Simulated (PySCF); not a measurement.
Run report: N³⁺, atomic calculation

- system: N³⁺, configuration 1s2 2s2, multiplicity 1.
- method: unrestricted HF, aug-cc-pVTZ plus 1 even-tempered diffuse shell per l, non-relativistic, point nucleus (PySCF)

Results in brief:

```tsv
quantity	value
outcome	converged
total energy	−51.080696 hartree
kinetic energy	51.096538 hartree
−E/T (1 by the virial theorem at the basis-set limit)	0.9997
static polarisability	2.23 bohr³
C₆ of the like pair	2.24 hartree bohr⁶
SCF iterations	1
hardware	1 CPU thread, shared host
CPU time	0.65 s (integrals apart)
```

The input:
```python
from pyscf import gto, scf, dft, mp, cc
import basis_set_exchange as bse
mol = gto.M(atom="N 0 0 0", charge=3, spin=0, symmetry="D2h",
            basis=gto.basis.parse(bse.get_basis("aug-cc-pVTZ", elements=["N"], fmt="nwchem", augment_diffuse=1)))
mf = scf.UHF(mol)
mf.irrep_nelec = {'Ag': (2, 2)}
mf.kernel()
```

The script is an equivalent of what the driver set up; the driver started from orbitals of its own, so the log can be shorter than this script's would be, and it computed the properties (radii, ⟨L²⟩, response) afterwards. It held the occupations shell by shell, which the script's counts by irreducible representation don't always enforce.

Log (extracts):
```
damping factor = 0
level_shift factor = 0
DIIS = <class 'pyscf.scf.diis.CDIIS'>
diis_start_cycle = 1
diis_space = 10
diis_damp = 0
SCF conv_tol = 1e-09
SCF conv_tol_grad = None
number electrons alpha = 2  beta = 2
cycle= 1 E= -51.0806960322672  delta_E= -2.01e-12  |g|= 2.58e-07  |ddm|= 3.52e-06
converged SCF energy = -51.0806960322672  <S^2> = -9.7699626e-15  2S+1 = 1
```

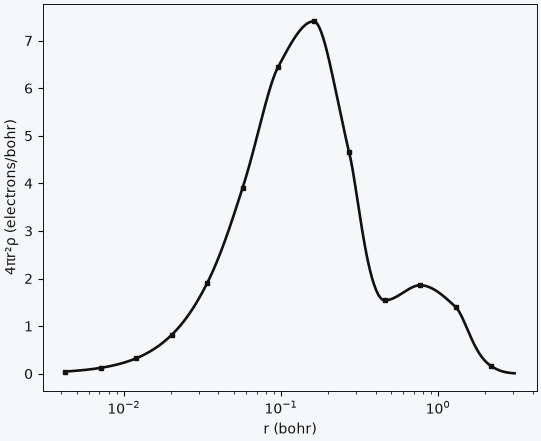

*Spherically averaged radial density 4πr²ρ of the mean field; markers are the stored points, which are sparse, and the line is a monotone interpolation between them.*

The largest stored value is 7.40 electrons/bohr at r = 0.16 bohr. Root-mean-square radii of the shells: 1s 0.263, 2s 1.21 bohr.
